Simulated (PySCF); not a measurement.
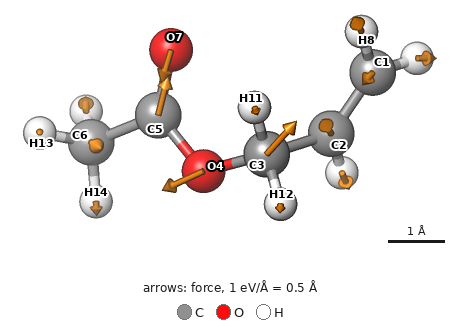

Starting geometry of C₅H₈O₂ with the computed forces as orange arrows. A ball-and-stick model, seen at a tilt.

The start comes from GFN2-xTB. Its atoms were then displaced at random by about 0.01 Å.

The calculation used PySCF, PBE0-D3(BJ)/def2-SVP geometry optimisation, gas phase. 

### Is this structure relaxed? If not, where do the atoms go?

It isn't relaxed: the largest force vector, on an O atom, is 1.87 eV/Å. The final displacements have little in common with the starting forces (cosine between the two patterns 0.08). The atom that moves furthest after the best rigid fit is an H atom (0.40 Å). By element the largest moves are H 0.40 Å, O 0.20 Å, C 0.20 Å. Among the contacts that change: C–O 1.381 → 1.431 Å, C–H 1.071 → 1.099 Å, C–O 1.217 → 1.202 Å, C–H 1.113 → 1.099 Å. Bond angles that change, for instance: C–O–C 118.9° → 116.3°, H–C–H 115.0° → 117.3°, O–C–H 106.9° → 104.8°. The energy falls by 0.135 eV in 11 geometry steps.

Time and hardware: the PBE0-D3(BJ)/def2-SVP geometry optimisation behind this (15 atoms in its input) took 1.9 min on one thread of Intel Xeon Platinum 8488C, with a peak memory of 0.54 GiB. The host was shared with other jobs, which can slow a run.
